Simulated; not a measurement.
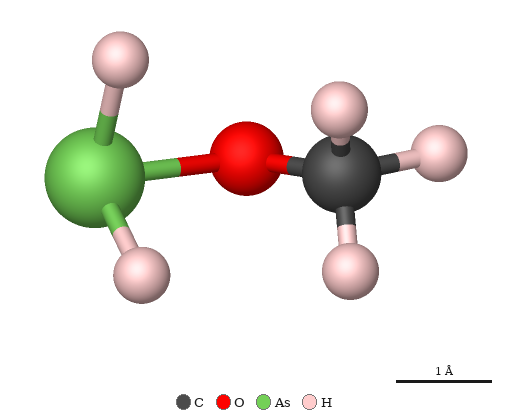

Starting structure of CH5AsO (coarse preliminary run). Style: ball-and-stick. Shown at a tilt.

The start comes from a force field.

Level of theory: RKS PBE-D4/def2-SVP.

Input file:
```yaml
crystal:
  periodic: [false, false, false]
  atoms:
    - {symbol: C, position_ang: [-0.397100, 0.760500, -0.203900]}
    - {symbol: O, position_ang: [-0.858700, -0.119200, 0.759700]}
    - {symbol: As, position_ang: [0.220200, -1.604800, 0.679500]}
    - {symbol: H, position_ang: [-0.569800, 0.421300, -1.238300]}
    - {symbol: H, position_ang: [0.628300, 1.066200, -0.115900]}
    - {symbol: H, position_ang: [-1.038800, 1.750800, -0.096400]}
    - {symbol: H, position_ang: [1.572800, -0.783300, 1.019300]}
    - {symbol: H, position_ang: [0.535200, -1.548600, -0.859900]}
basis:
  gaussian: {orbitals: def2-SVP}
hamiltonian: {xc: pbe, dispersion: d4}
relax: {f_tol: 0.03, max_steps: 200}
```

**Predict the outcome.**

The energy falls by 7.22 kcal/mol in 6 geometry steps. The largest force component goes from 3 to 0.029 eV/Å. The largest move after the best rigid fit is that of H8, 0.32 Å. By element the largest moves are H 0.32 Å, C 0.13 Å, As 0.10 Å, O 0.10 Å. Some distances before and after: C1–H6 1.185 → 1.112 Å, As3–H7 1.619 → 1.561 Å, C1–H5 1.074 → 1.118 Å, C1–O2 1.384 → 1.412 Å. Among the angles between lasting bonds that change: C1–O2–As3 106.7° → 118.0°, O2–C1–H5 116.3° → 112.4°, O2–As3–H7 94.1° → 97.5°. The run took about 15 core-seconds on a shared host.

Final geometry:

```xyz
8

C    -0.4261    0.8841   -0.2115
O    -0.8061   -0.1434    0.6790
As    0.2481   -1.6204    0.7775
H    -0.3951    0.5391   -1.2747
H     0.5783    1.3105    0.0326
H    -1.1800    1.6970   -0.1299
H     1.6247   -0.8863    0.8267
H     0.4483   -1.8375   -0.7556
```

The end point in the same view:

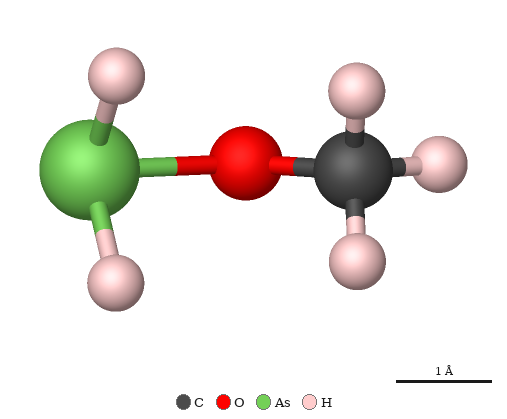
